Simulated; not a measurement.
**C₂H₃OSi (charge −1): density, localisation and related maps**

| atom | x (Å) | y (Å) | z (Å) |
| --- | --- | --- | --- |
| O | -0.5025 | -1.0741 | 0.0291 |
| C | 0.6425 | -1.2210 | 0.7533 |
| C | 1.7063 | -1.2514 | 1.3939 |
| Si | -0.4315 | 0.5154 | -0.4131 |
| H | 0.7322 | 0.8296 | -1.2827 |
| H | -0.4708 | 1.4471 | 0.7442 |
| H | -1.6763 | 0.7544 | -1.2247 |

Geometry: PBE0-D4/def2-TZVPD.

Computed with RKS PBE0-D4/def2-TZVPPD.

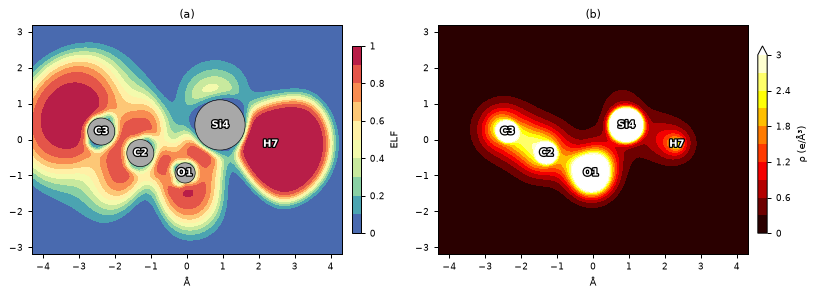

Figure 1. (a) electron localisation function; (b) electron density on the plane of atoms O1, Si4 and H7. Grey discs cover the atomic cores in the ELF map.

Describe what can be read from this map.

The plane passes through O, C, Si and H nuclei. C–C (1.24 Å): ρ at the midpoint is about 2.6 e/Å³; the ELF peaks at about 0.85 between the atoms: a short, multiple covalent bond. C–O (1.36 Å): ρ at the midpoint is about 2.2 e/Å³, with its minimum of 1.9 e/Å³ about 0.5 Å from C; the ELF peaks at about 0.85 between the atoms (a polar covalent bond). Si–O (1.65 Å): ρ is about 1.2 e/Å³ halfway; the ELF peaks at about 0.90 between the atoms (a polar covalent bond). Si–H (1.51 Å): the density is about 0.78 e/Å³ at the midpoint; the ELF climbs to about 1 towards the hydrogen, as it does in any bond to H. The ELF also peaks beside O1 and C3, away from the bonds: lone-pair regions.

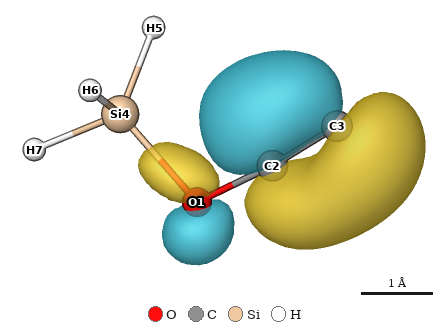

Figure 2. The HOMO−1 at ±0.15 Å⁻³ᐟ² (yellow and cyan are the two phases), seen at a tilt.

Describe this orbital and give its energy.

By Hirshfeld shares it lies mainly on C3 (about 45 %), C2 (about 40 %) and O1 (about 10 %). Its energy is −1.25 eV.

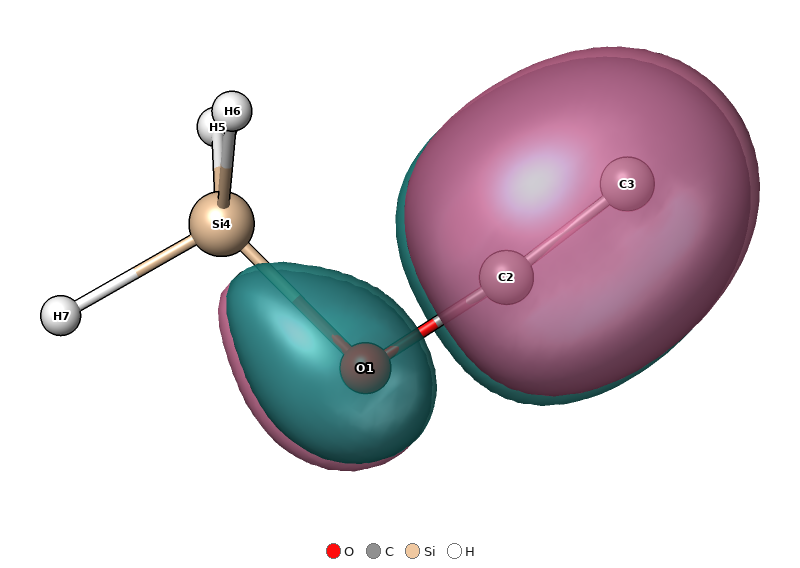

Figure 3. The HOMO at ±0.08 Å⁻³ᐟ² (teal and pink are the two phases), seen across its widest extent.

Where does this orbital lie, and at what energy?

By Hirshfeld shares it lies mainly on C3 (about 45 %), C2 (about 40 %) and O1 (about 10 %); π-bonding across C3–C2. Its energy is −0.97 eV.

Time and hardware: the PBE0-D4/def2-TZVPPD run behind this (7 atoms in its input) took 3.9 s of wall time on 2 threads of Arm Neoverse V1. The command was `dft run in.yaml --threads 2 --pin off --events-out ev --progress --plain --max-ram 4352MiB`. The host was shared, and the program was a development build.
